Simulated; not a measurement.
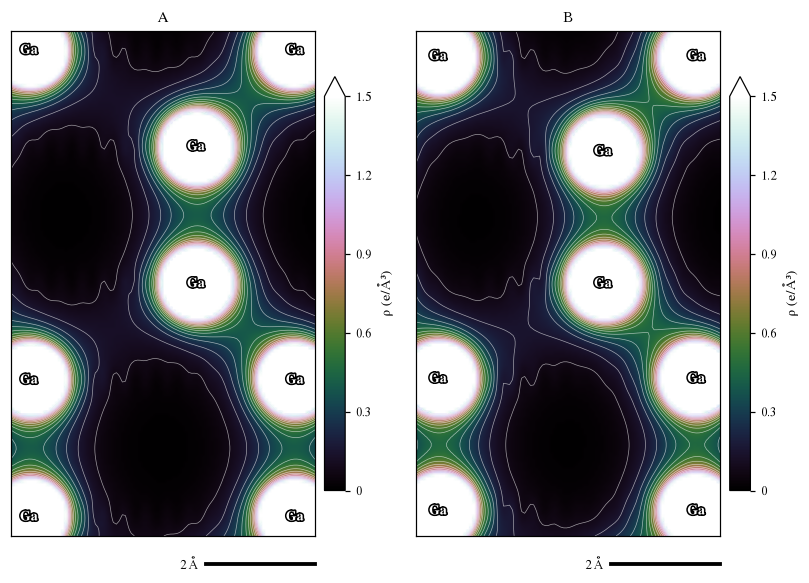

Ga2S. The valence electron density of two cells that differ in size and shape, on the (110) plane of each (indices in the axes of the calculation cell), at one length scale and on one colour scale: A has 23.8 Å³ an atom and B 21.7.

Space group Cmme; a generated structure, not necessarily the stable one.

All numbers below come from an electronic-structure code, DFT PBE, scalar-relativistic, plane waves, PAW.

In a PAW calculation such maps are meaningful between the atoms, not at the nuclei.

The larger cell:

```
Ga S
1.0
     3.42727   -4.27959    0.00000
     3.42727    4.27959    0.00000
     0.00000    0.00000    4.87689
Ga S
4 2
Cartesian
  3.4273 -0.8840 3.3448
  3.4273 -3.3956 3.3448
  3.4273 0.8840 1.5321
  3.4273 3.3956 1.5321
  1.7136 0.0000 0.0000
  5.1409 0.0000 0.0000
```

The smaller cell: a = 5.315 Å, b = 5.315 Å, c = 4.735 Å, α = 90.00°, β = 90.00°, γ = 103.33°.

Q: What changes from the larger cell to the smaller?

A: From the larger cell to the smaller, the shortest Ga–Ga contact goes from 2.51 to 2.42 Å, and the density at its midpoint from 0.41 to 0.46 e/Å³; the pressure goes from 0.0 to 5 GPa.

Wall times with 6 atoms in the input: PBE fixed-volume relaxation, 38 s; PBE cell relaxation, 68 s. They ran on one thread of Intel Xeon 6975P-C (Granite Rapids). The times give a sense of scale, and aren't a controlled comparison. The hosts were shared with other jobs. The program was a development build.
